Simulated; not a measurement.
```xyz
8
charge 0, multiplicity 1
O    -1.3039    0.2812    1.3220
C    -0.6291    0.6588    0.1325
C     0.5410   -0.2392   -0.0721
Si    1.1291   -1.2582   -1.3057
H    -1.9842    0.9365    1.4989
H    -1.3071    0.6101   -0.7307
H     1.2258   -0.2632    0.7906
H    -0.2775    1.6987    0.2114
```

Describe the molecule in this file.

Formula C2H4OSi. The point group is C1. Coordination: 1 O bent; 1 C tetrahedral; 1 C trigonal planar.

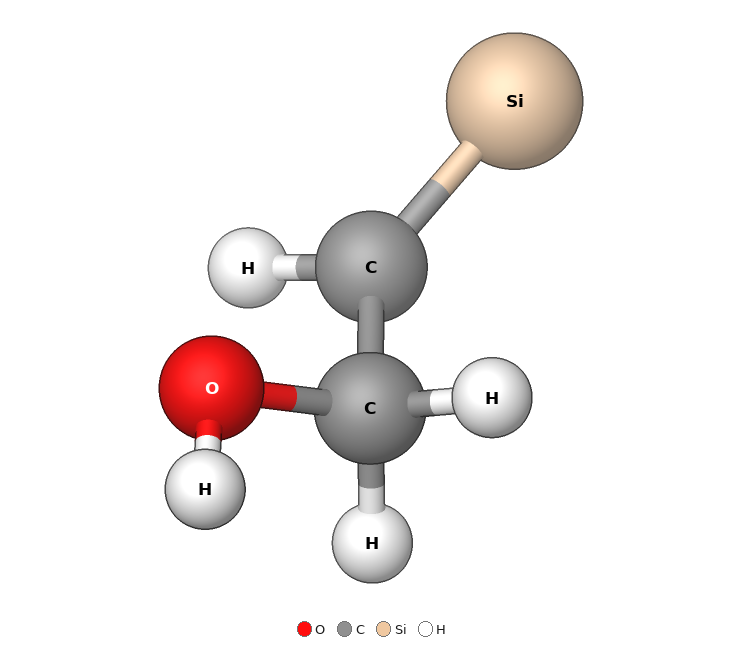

The picture comes from a calculation with the program.

The r2SCAN-D4/def2-TZVPP run behind this (8 atoms in its input) took 7.5 s of wall time on 2 threads of Arm Neoverse V1. The host was shared, and the program was a development build.
